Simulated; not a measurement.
# Molecular dynamics, with input and output: AlNH$_{2}$ClF (part 1 of 5)

The run: molecular dynamics of AlNH$_{2}$ClF. Method and program: RKS PBE0-D4/def2-SVP.

It belongs to a series of runs on one base structure; here: dynamics from the start.

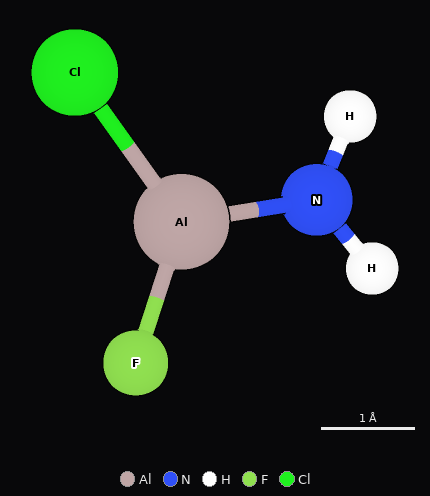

The input geometry (ball-and-stick view, seen at a tilt). Sticks mark near contacts. Bond lengths as drawn: Al–Cl 2.09 Å, Al–F 1.66 Å, Al–N 1.75 Å and H–N 1.01 Å.

**Input**
```yaml
crystal:
  periodic: [false, false, false]
  atoms:
    - { symbol: Al, position_ang: [-0.025352, 0.008041, 0.061277] }
    - { symbol: "N", position_ang: [-0.010117, -0.001695, 1.811574] }
    - { symbol: H, position_ang: [-0.838612, -0.061356, 2.391403] }
    - { symbol: H, position_ang: [0.824362, 0.051772, 2.383676] }
    - { symbol: F, position_ang: [1.397227, 0.108643, -0.783062] }
    - { symbol: Cl, position_ang: [-1.815208, -0.105404, -1.004868] }
basis:
  gaussian: { orbitals: def2-SVP }
hamiltonian:
  xc: pbe0
  dispersion: d4
md:
  timestep: 0.5
  n_steps: 150
  ensemble: nve_milne
  temperature: 1500.0
  initial_velocities: maxwell_boltzmann
  seed: 992845
  masses: [{ species: H, mass: 2.014 }]
```

Command:
```bash
dft run input.yaml --threads 1 --pin off --max-ram 2048MiB --backend cpu --events-out ev --progress --plain --runs-dir out
```

**The program's output**
```
Engine: dft, aarch64-unknown-linux-gnu
Functional definition: PBE0
  parameter a = 0.25
  parameter kappa = 0.804
  parameter beta = 0.06672455060314922
  exchange = (1 - a)*pbe_x(kappa = kappa, mu = beta*pi^2/3) + a*exact_x
  correlation = pbe_c(beta = beta)
739 factors; integrals over basis functions are off by at most 4.7e-4 eV
mean field evaluation 1: about -23336.0035 eV, gradient 6.2e1 eV
mean field evaluation 2: about -23325.1078 eV, gradient 9.1e1 eV
mean field evaluation 4: about -23343.1365 eV, gradient 4.2e0 eV
mean field evaluation 8: about -23343.1834 eV, gradient 5.0e-2 eV
mean field -23343.18340503 eV, -857.8461675569 hartree, gradient 3.4e-5 eV, S^2 0.000000; 0 other end points of the search recorded, 0 dependent functions left out
the calculation of the forces begins
reference -23343.18343147 eV, -857.8461685285 hartree; 24, 24 occupied and 50, 50 virtual orbitals, 739 factors
md step     0: t =     0.00 fs  T =  1500.0 K  F+E_penalty+E_count = -23343.27949828 eV  E_kin = 0.775560 eV  conserved = -23342.50393829 eV  (24 SCF iters)
these checks for a lower state are left out or cut short: starts, cluster_reference, orbital_swaps, neighbouring_geometries, increment
739 factors; integrals over basis functions are off by at most 4.7e-4 eV
mean field evaluation 16: about -23343.1566 eV, gradient 1.1e0 eV
mean field -23343.17643391 eV, -857.8459113728 hartree, gradient 8.6e-6 eV, S^2 0.000000; 0 other end points of the search recorded, 0 dependent functions left out
the calculation of the forces begins
reference -23343.17646037 eV, -857.8459123452 hartree; 24, 24 occupied and 50, 50 virtual orbitals, 739 factors
md step     1: t =     0.50 fs  T =  1486.8 K  F+E_penalty+E_count = -23343.27253275 eV  E_kin = 0.768741 eV  conserved = -23342.50379161 eV  (28 SCF iters, 3 dispersion substeps)
[... from here on the SCF iterations and repeated set-up lines of each step are left out, up to the last step ...]
md step     2: t =     1.00 fs  T =  1450.7 K  F+E_penalty+E_count = -23343.25401391 eV  E_kin = 0.750055 eV  conserved = -23342.50395904 eV  (28 SCF iters, 3 dispersion substeps)
md step     3: t =     1.50 fs  T =  1402.3 K  F+E_penalty+E_count = -23343.22908054 eV  E_kin = 0.725060 eV  conserved = -23342.50402031 eV  (28 SCF iters, 3 dispersion substeps)
md step     4: t =     2.00 fs  T =  1354.6 K  F+E_penalty+E_count = -23343.20436678 eV  E_kin = 0.700391 eV  conserved = -23342.50397586 eV  (28 SCF iters, 3 dispersion substeps)
md step     5: t =     2.50 fs  T =  1318.8 K  F+E_penalty+E_count = -23343.18586925 eV  E_kin = 0.681893 eV  conserved = -23342.50397587 eV  (28 SCF iters, 3 dispersion substeps)
md step     6: t =     3.00 fs  T =  1301.3 K  F+E_penalty+E_count = -23343.17681864 eV  E_kin = 0.672826 eV  conserved = -23342.50399299 eV  (28 SCF iters, 3 dispersion substeps)
md step     7: t =     3.50 fs  T =  1300.8 K  F+E_penalty+E_count = -23343.17656877 eV  E_kin = 0.672578 eV  conserved = -23342.50399081 eV  (28 SCF iters, 3 dispersion substeps)
md step     8: t =     4.00 fs  T =  1309.9 K  F+E_penalty+E_count = -23343.18123992 eV  E_kin = 0.677246 eV  conserved = -23342.50399396 eV  (28 SCF iters, 3 dispersion substeps)
md step     9: t =     4.50 fs  T =  1318.0 K  F+E_penalty+E_count = -23343.18539702 eV  E_kin = 0.681440 eV  conserved = -23342.50395679 eV  (28 SCF iters, 3 dispersion substeps)
md step    10: t =     5.00 fs  T =  1315.2 K  F+E_penalty+E_count = -23343.18401356 eV  E_kin = 0.680023 eV  conserved = -23342.50399015 eV  (28 SCF iters, 3 dispersion substeps)
md step    11: t =     5.50 fs  T =  1295.7 K  F+E_penalty+E_count = -23343.17394417 eV  E_kin = 0.669949 eV  conserved = -23342.50399540 eV  (28 SCF iters, 3 dispersion substeps)
md step    12: t =     6.00 fs  T =  1258.0 K  F+E_penalty+E_count = -23343.15439103 eV  E_kin = 0.650446 eV  conserved = -23342.50394550 eV  (28 SCF iters, 3 dispersion substeps)
md step    13: t =     6.50 fs  T =  1204.4 K  F+E_penalty+E_count = -23343.12672750 eV  E_kin = 0.622741 eV  conserved = -23342.50398659 eV  (28 SCF iters, 3 dispersion substeps)
md step    14: t =     7.00 fs  T =  1141.0 K  F+E_penalty+E_count = -23343.09391570 eV  E_kin = 0.589925 eV  conserved = -23342.50399119 eV  (28 SCF iters, 3 dispersion substeps)
md step    15: t =     7.50 fs  T =  1075.1 K  F+E_penalty+E_count = -23343.05984250 eV  E_kin = 0.555878 eV  conserved = -23342.50396426 eV  (28 SCF iters, 3 dispersion substeps)
md step    16: t =     8.00 fs  T =  1014.9 K  F+E_penalty+E_count = -23343.02873638 eV  E_kin = 0.524759 eV  conserved = -23342.50397760 eV  (30 SCF iters, 3 dispersion substeps)
md step    17: t =     8.50 fs  T =   968.0 K  F+E_penalty+E_count = -23343.00445976 eV  E_kin = 0.500481 eV  conserved = -23342.50397864 eV  (26 SCF iters, 3 dispersion substeps)
md step    18: t =     9.00 fs  T =   939.8 K  F+E_penalty+E_count = -23342.98990378 eV  E_kin = 0.485907 eV  conserved = -23342.50399675 eV  (24 SCF iters, 3 dispersion substeps)
md step    19: t =     9.50 fs  T =   933.2 K  F+E_penalty+E_count = -23342.98646716 eV  E_kin = 0.482503 eV  conserved = -23342.50396387 eV  (23 SCF iters, 3 dispersion substeps)
md step    20: t =    10.00 fs  T =   946.9 K  F+E_penalty+E_count = -23342.99355986 eV  E_kin = 0.489597 eV  conserved = -23342.50396241 eV  (23 SCF iters, 3 dispersion substeps)
md step    21: t =    10.50 fs  T =   975.9 K  F+E_penalty+E_count = -23343.00859435 eV  E_kin = 0.504565 eV  conserved = -23342.50402895 eV  (28 SCF iters, 3 dispersion substeps)
md step    22: t =    11.00 fs  T =  1012.4 K  F+E_penalty+E_count = -23343.02738237 eV  E_kin = 0.523433 eV  conserved = -23342.50394914 eV  (28 SCF iters, 3 dispersion substeps)
md step    23: t =    11.50 fs  T =  1046.0 K  F+E_penalty+E_count = -23343.04479411 eV  E_kin = 0.540847 eV  conserved = -23342.50394735 eV  (28 SCF iters, 3 dispersion substeps)
md step    24: t =    12.00 fs  T =  1067.2 K  F+E_penalty+E_count = -23343.05583138 eV  E_kin = 0.551784 eV  conserved = -23342.50404782 eV  (28 SCF iters, 3 dispersion substeps)
md step    25: t =    12.50 fs  T =  1069.2 K  F+E_penalty+E_count = -23343.05675148 eV  E_kin = 0.552810 eV  conserved = -23342.50394177 eV  (29 SCF iters, 3 dispersion substeps)
md step    26: t =    13.00 fs  T =  1048.5 K  F+E_penalty+E_count = -23343.04605207 eV  E_kin = 0.542108 eV  conserved = -23342.50394359 eV  (30 SCF iters, 3 dispersion substeps)
md step    27: t =    13.50 fs  T =  1007.8 K  F+E_penalty+E_count = -23343.02514662 eV  E_kin = 0.521098 eV  conserved = -23342.50404905 eV  (29 SCF iters, 3 dispersion substeps)
md step    28: t =    14.00 fs  T =   956.0 K  F+E_penalty+E_count = -23342.99825723 eV  E_kin = 0.494304 eV  conserved = -23342.50395305 eV  (29 SCF iters, 3 dispersion substeps)
md step    29: t =    14.50 fs  T =   904.1 K  F+E_penalty+E_count = -23342.97143461 eV  E_kin = 0.467477 eV  conserved = -23342.50395746 eV  (29 SCF iters, 3 dispersion substeps)
md step    30: t =    15.00 fs  T =   863.8 K  F+E_penalty+E_count = -23342.95065976 eV  E_kin = 0.446628 eV  conserved = -23342.50403127 eV  (31 SCF iters, 3 dispersion substeps)
md step    31: t =    15.50 fs  T =   842.7 K  F+E_penalty+E_count = -23342.93966115 eV  E_kin = 0.435686 eV  conserved = -23342.50397556 eV  (30 SCF iters, 3 dispersion substeps)
md step    32: t =    16.00 fs  T =   840.6 K  F+E_penalty+E_count = -23342.93860575 eV  E_kin = 0.434632 eV  conserved = -23342.50397342 eV  (30 SCF iters, 3 dispersion substeps)
md step    33: t =    16.50 fs  T =   851.1 K  F+E_penalty+E_count = -23342.94405841 eV  E_kin = 0.440061 eV  conserved = -23342.50399720 eV  (30 SCF iters, 3 dispersion substeps)
md step    34: t =    17.00 fs  T =   863.3 K  F+E_penalty+E_count = -23342.95035147 eV  E_kin = 0.446366 eV  conserved = -23342.50398529 eV  (31 SCF iters, 3 dispersion substeps)
md step    35: t =    17.50 fs  T =   865.9 K  F+E_penalty+E_count = -23342.95168732 eV  E_kin = 0.447713 eV  conserved = -23342.50397396 eV  (30 SCF iters, 3 dispersion substeps)
md step    36: t =    18.00 fs  T =   850.7 K  F+E_penalty+E_count = -23342.94380846 eV  E_kin = 0.439838 eV  conserved = -23342.50397008 eV  (25 SCF iters, 3 dispersion substeps)
md step    37: t =    18.50 fs  T =   814.1 K  F+E_penalty+E_count = -23342.92492726 eV  E_kin = 0.420943 eV  conserved = -23342.50398417 eV  (30 SCF iters, 3 dispersion substeps)
md step    38: t =    19.00 fs  T =   757.9 K  F+E_penalty+E_count = -23342.89583653 eV  E_kin = 0.391863 eV  conserved = -23342.50397382 eV  (31 SCF iters, 3 dispersion substeps)
md step    39: t =    19.50 fs  T =   687.5 K  F+E_penalty+E_count = -23342.85943343 eV  E_kin = 0.355459 eV  conserved = -23342.50397424 eV  (30 SCF iters, 3 dispersion substeps)
md step    40: t =    20.00 fs  T =   611.3 K  F+E_penalty+E_count = -23342.82002677 eV  E_kin = 0.316047 eV  conserved = -23342.50397928 eV  (31 SCF iters, 3 dispersion substeps)
md step    41: t =    20.50 fs  T =   538.6 K  F+E_penalty+E_count = -23342.78246232 eV  E_kin = 0.278489 eV  conserved = -23342.50397296 eV  (24 SCF iters, 3 dispersion substeps)
md step    42: t =    21.00 fs  T =   478.3 K  F+E_penalty+E_count = -23342.75127667 eV  E_kin = 0.247281 eV  conserved = -23342.50399568 eV  (25 SCF iters, 3 dispersion substeps)
md step    43: t =    21.50 fs  T =   437.0 K  F+E_penalty+E_count = -23342.72989315 eV  E_kin = 0.225926 eV  conserved = -23342.50396671 eV  (24 SCF iters, 3 dispersion substeps)
md step    44: t =    22.00 fs  T =   417.6 K  F+E_penalty+E_count = -23342.71987732 eV  E_kin = 0.215909 eV  conserved = -23342.50396845 eV  (23 SCF iters, 3 dispersion substeps)
md step    45: t =    22.50 fs  T =   418.9 K  F+E_penalty+E_count = -23342.72063279 eV  E_kin = 0.216613 eV  conserved = -23342.50401970 eV  (23 SCF iters, 3 dispersion substeps)
md step    46: t =    23.00 fs  T =   436.2 K  F+E_penalty+E_count = -23342.72949237 eV  E_kin = 0.225542 eV  conserved = -23342.50395041 eV  (23 SCF iters, 3 dispersion substeps)
md step    47: t =    23.50 fs  T =   460.7 K  F+E_penalty+E_count = -23342.74215506 eV  E_kin = 0.238193 eV  conserved = -23342.50396191 eV  (24 SCF iters, 3 dispersion substeps)
md step    48: t =    24.00 fs  T =   482.6 K  F+E_penalty+E_count = -23342.75355960 eV  E_kin = 0.249524 eV  conserved = -23342.50403523 eV  (30 SCF iters, 3 dispersion substeps)
md step    49: t =    24.50 fs  T =   493.0 K  F+E_penalty+E_count = -23342.75886589 eV  E_kin = 0.254926 eV  conserved = -23342.50393994 eV  (31 SCF iters, 3 dispersion substeps)
md step    50: t =    25.00 fs  T =   484.5 K  F+E_penalty+E_count = -23342.75446033 eV  E_kin = 0.250500 eV  conserved = -23342.50395996 eV  (31 SCF iters, 3 dispersion substeps)
md step    51: t =    25.50 fs  T =   454.3 K  F+E_penalty+E_count = -23342.73894160 eV  E_kin = 0.234903 eV  conserved = -23342.50403885 eV  (31 SCF iters, 3 dispersion substeps)
md step    52: t =    26.00 fs  T =   405.8 K  F+E_penalty+E_count = -23342.71377619 eV  E_kin = 0.209828 eV  conserved = -23342.50394837 eV  (31 SCF iters, 3 dispersion substeps)
md step    53: t =    26.50 fs  T =   347.1 K  F+E_penalty+E_count = -23342.68344406 eV  E_kin = 0.179474 eV  conserved = -23342.50397042 eV  (31 SCF iters, 3 dispersion substeps)
md step    54: t =    27.00 fs  T =   291.2 K  F+E_penalty+E_count = -23342.65461635 eV  E_kin = 0.150585 eV  conserved = -23342.50403139 eV  (23 SCF iters, 3 dispersion substeps)
md step    55: t =    27.50 fs  T =   252.0 K  F+E_penalty+E_count = -23342.63429284 eV  E_kin = 0.130315 eV  conserved = -23342.50397767 eV  (25 SCF iters, 3 dispersion substeps)
md step    56: t =    28.00 fs  T =   238.9 K  F+E_penalty+E_count = -23342.62752236 eV  E_kin = 0.123537 eV  conserved = -23342.50398489 eV  (24 SCF iters, 3 dispersion substeps)
md step    57: t =    28.50 fs  T =   254.2 K  F+E_penalty+E_count = -23342.63542179 eV  E_kin = 0.131418 eV  conserved = -23342.50400416 eV  (23 SCF iters, 3 dispersion substeps)
md step    58: t =    29.00 fs  T =   291.4 K  F+E_penalty+E_count = -23342.65467903 eV  E_kin = 0.150681 eV  conserved = -23342.50399807 eV  (22 SCF iters, 3 dispersion substeps)
md step    59: t =    29.50 fs  T =   338.3 K  F+E_penalty+E_count = -23342.67888822 eV  E_kin = 0.174908 eV  conserved = -23342.50397983 eV  (22 SCF iters, 3 dispersion substeps)
md step    60: t =    30.00 fs  T =   380.6 K  F+E_penalty+E_count = -23342.70077024 eV  E_kin = 0.196807 eV  conserved = -23342.50396282 eV  (30 SCF iters, 3 dispersion substeps)
md step    61: t =    30.50 fs  T =   407.0 K  F+E_penalty+E_count = -23342.71443969 eV  E_kin = 0.210441 eV  conserved = -23342.50399907 eV  (29 SCF iters, 3 dispersion substeps)
md step    62: t =    31.00 fs  T =   411.7 K  F+E_penalty+E_count = -23342.71684669 eV  E_kin = 0.212873 eV  conserved = -23342.50397338 eV  (29 SCF iters, 3 dispersion substeps)
md step    63: t =    31.50 fs  T =   394.8 K  F+E_penalty+E_count = -23342.70805086 eV  E_kin = 0.204103 eV  conserved = -23342.50394823 eV  (29 SCF iters, 3 dispersion substeps)
md step    64: t =    32.00 fs  T =   361.1 K  F+E_penalty+E_count = -23342.69072067 eV  E_kin = 0.186721 eV  conserved = -23342.50399987 eV  (30 SCF iters, 3 dispersion substeps)
md step    65: t =    32.50 fs  T =   319.4 K  F+E_penalty+E_count = -23342.66914505 eV  E_kin = 0.165167 eV  conserved = -23342.50397814 eV  (30 SCF iters, 3 dispersion substeps)
md step    66: t =    33.00 fs  T =   278.8 K  F+E_penalty+E_count = -23342.64811341 eV  E_kin = 0.144157 eV  conserved = -23342.50395629 eV  (24 SCF iters, 3 dispersion substeps)
md step    67: t =    33.50 fs  T =   247.4 K  F+E_penalty+E_count = -23342.63188334 eV  E_kin = 0.127892 eV  conserved = -23342.50399096 eV  (23 SCF iters, 3 dispersion substeps)
md step    68: t =    34.00 fs  T =   230.9 K  F+E_penalty+E_count = -23342.62334177 eV  E_kin = 0.119361 eV  conserved = -23342.50398093 eV  (23 SCF iters, 3 dispersion substeps)
md step    69: t =    34.50 fs  T =   231.4 K  F+E_penalty+E_count = -23342.62360848 eV  E_kin = 0.119639 eV  conserved = -23342.50396968 eV  (23 SCF iters, 3 dispersion substeps)
md step    70: t =    35.00 fs  T =   247.6 K  F+E_penalty+E_count = -23342.63200481 eV  E_kin = 0.128030 eV  conserved = -23342.50397456 eV  (23 SCF iters, 3 dispersion substeps)
md step    71: t =    35.50 fs  T =   275.3 K  F+E_penalty+E_count = -23342.64632138 eV  E_kin = 0.142340 eV  conserved = -23342.50398108 eV  (24 SCF iters, 3 dispersion substeps)
md step    72: t =    36.00 fs  T =   308.3 K  F+E_penalty+E_count = -23342.66338304 eV  E_kin = 0.159402 eV  conserved = -23342.50398140 eV  (24 SCF iters, 3 dispersion substeps)
md step    73: t =    36.50 fs  T =   339.7 K  F+E_penalty+E_count = -23342.67961383 eV  E_kin = 0.175653 eV  conserved = -23342.50396094 eV  (30 SCF iters, 3 dispersion substeps)
md step    74: t =    37.00 fs  T =   362.8 K  F+E_penalty+E_count = -23342.69157758 eV  E_kin = 0.187596 eV  conserved = -23342.50398196 eV  (29 SCF iters, 3 dispersion substeps)
md step    75: t =    37.50 fs  T =   372.5 K  F+E_penalty+E_count = -23342.69657016 eV  E_kin = 0.192582 eV  conserved = -23342.50398782 eV  (25 SCF iters, 3 dispersion substeps)
md step    76: t =    38.00 fs  T =   366.0 K  F+E_penalty+E_count = -23342.69317656 eV  E_kin = 0.189217 eV  conserved = -23342.50395986 eV  (29 SCF iters, 3 dispersion substeps)
md step    77: t =    38.50 fs  T =   344.0 K  F+E_penalty+E_count = -23342.68185143 eV  E_kin = 0.177865 eV  conserved = -23342.50398627 eV  (30 SCF iters, 3 dispersion substeps)
md step    78: t =    39.00 fs  T =   312.0 K  F+E_penalty+E_count = -23342.66528643 eV  E_kin = 0.161300 eV  conserved = -23342.50398686 eV  (29 SCF iters, 3 dispersion substeps)
md step    79: t =    39.50 fs  T =   279.0 K  F+E_penalty+E_count = -23342.64821695 eV  E_kin = 0.144237 eV  conserved = -23342.50397980 eV  (24 SCF iters, 3 dispersion substeps)
md step    80: t =    40.00 fs  T =   256.3 K  F+E_penalty+E_count = -23342.63648872 eV  E_kin = 0.132492 eV  conserved = -23342.50399656 eV  (24 SCF iters, 3 dispersion substeps)
md step    81: t =    40.50 fs  T =   253.9 K  F+E_penalty+E_count = -23342.63523739 eV  E_kin = 0.131261 eV  conserved = -23342.50397604 eV  (25 SCF iters, 3 dispersion substeps)
md step    82: t =    41.00 fs  T =   276.4 K  F+E_penalty+E_count = -23342.64690871 eV  E_kin = 0.142898 eV  conserved = -23342.50401022 eV  (23 SCF iters, 3 dispersion substeps)
md step    83: t =    41.50 fs  T =   321.3 K  F+E_penalty+E_count = -23342.67013941 eV  E_kin = 0.166141 eV  conserved = -23342.50399825 eV  (25 SCF iters, 3 dispersion substeps)
md step    84: t =    42.00 fs  T =   379.1 K  F+E_penalty+E_count = -23342.69996351 eV  E_kin = 0.196017 eV  conserved = -23342.50394690 eV  (30 SCF iters, 3 dispersion substeps)
md step    85: t =    42.50 fs  T =   436.2 K  F+E_penalty+E_count = -23342.72953688 eV  E_kin = 0.225514 eV  conserved = -23342.50402260 eV  (30 SCF iters, 3 dispersion substeps)
md step    86: t =    43.00 fs  T =   480.7 K  F+E_penalty+E_count = -23342.75251242 eV  E_kin = 0.248525 eV  conserved = -23342.50398724 eV  (30 SCF iters, 3 dispersion substeps)
md step    87: t =    43.50 fs  T =   504.8 K  F+E_penalty+E_count = -23342.76489918 eV  E_kin = 0.260977 eV  conserved = -23342.50392234 eV  (28 SCF iters, 3 dispersion substeps)
md step    88: t =    44.00 fs  T =   506.6 K  F+E_penalty+E_count = -23342.76597261 eV  E_kin = 0.261950 eV  conserved = -23342.50402269 eV  (28 SCF iters, 3 dispersion substeps)
md step    89: t =    44.50 fs  T =   491.4 K  F+E_penalty+E_count = -23342.75804884 eV  E_kin = 0.254060 eV  conserved = -23342.50398862 eV  (28 SCF iters, 3 dispersion substeps)
md step    90: t =    45.00 fs  T =   467.1 K  F+E_penalty+E_count = -23342.74545991 eV  E_kin = 0.241533 eV  conserved = -23342.50392658 eV  (29 SCF iters, 3 dispersion substeps)
md step    91: t =    45.50 fs  T =   443.3 K  F+E_penalty+E_count = -23342.73320009 eV  E_kin = 0.229186 eV  conserved = -23342.50401453 eV  (29 SCF iters, 3 dispersion substeps)
md step    92: t =    46.00 fs  T =   428.6 K  F+E_penalty+E_count = -23342.72559294 eV  E_kin = 0.221598 eV  conserved = -23342.50399505 eV  (29 SCF iters, 3 dispersion substeps)
md step    93: t =    46.50 fs  T =   428.4 K  F+E_penalty+E_count = -23342.72544825 eV  E_kin = 0.221507 eV  conserved = -23342.50394127 eV  (25 SCF iters, 3 dispersion substeps)
```

Timing: the PBE0-D4/def2-SVP dynamics run behind this (6 atoms in its input) needed 6.2 min (wall time) on one thread of Arm Neoverse V1, with a peak memory of 0.14 GiB. The host was shared, and the program was a development build.
